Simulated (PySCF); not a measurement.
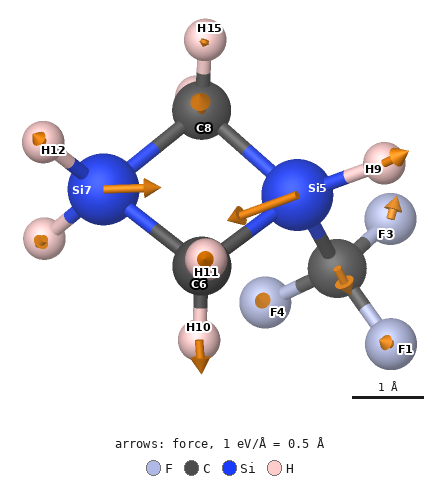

Starting geometry of C₃H₇F₃Si₂ with the computed forces as orange arrows. A ball-and-stick model, seen at a tilt.

The start comes from GFN2-xTB. Its atoms were then displaced at random by about 0.01 Å.

Method: PySCF 2.14.0, density-fitted response routines, PBE0-D3(BJ)/def2-SVP geometry optimisation, gas phase. 

Question: Is this structure relaxed? If not, where do the atoms go?

Answer: It isn't relaxed: the largest force vector, on a Si atom, is 2.40 eV/Å. The final displacements have little in common with the starting forces (cosine between the two patterns 0.21). An H atom moves most after the best rigid fit: 0.26 Å. By element the largest moves are H 0.26 Å, F 0.16 Å, Si 0.10 Å, C 0.07 Å. Among the contacts that change: H–Si 1.442 → 1.492 Å, H–Si 1.468 → 1.495 Å, C–H 1.074 → 1.099 Å, C–Si 1.907 → 1.890 Å. Bond angles that change, for instance: C–Si–H 124.6° → 119.7°, Si–C–Si 91.4° → 87.3°, F–C–Si 114.3° → 110.3°. After 10 geometry steps the energy has fallen by 20.7 kJ/mol.

Time and hardware: the PBE0-D3(BJ)/def2-SVP geometry optimisation behind this (15 atoms in its input) took 1.9 min on one thread of Arm Neoverse V2, with a peak memory of 0.63 GiB. The host was shared with other jobs, which can slow a run.
